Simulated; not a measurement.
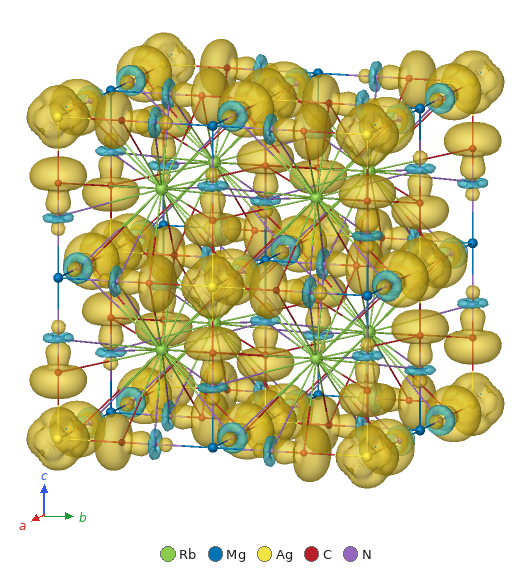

Figure. Rb2MgAgC6N6. Isosurfaces of the magnetisation density (up minus down) at +0.008 (yellow) and −0.008 e/Å³ (cyan), seen slightly off an axis. Sticks mark near contacts.

Space group Fm-3m; a structure generated by program, which may or may not match a known phase; spin-polarised.

These are results of DFT PBE, scalar-relativistic, plane waves, PAW, not measurements.

The density is the valence pseudo-density of a PAW calculation; it isn't the true density close to the nuclei.

**Describe the spin distribution.**

The largest spin moments sit on Ag: +0.4 μB (×4) in one cell of 64 atoms: parallel main moments, as they must be, since the calculation's own cell holds one magnetic site. The cell of the calculation (16 atoms) carries 1.0 μB of net spin moment.

Timing: the PBE cell relaxation behind this (16 atoms in its input) took 9 min of wall time on one thread of Intel Xeon at 2.5 GHz (Skylake/Cascade Lake), with a peak memory of 1.1 GiB. The host was shared with other jobs. The program was a development build.
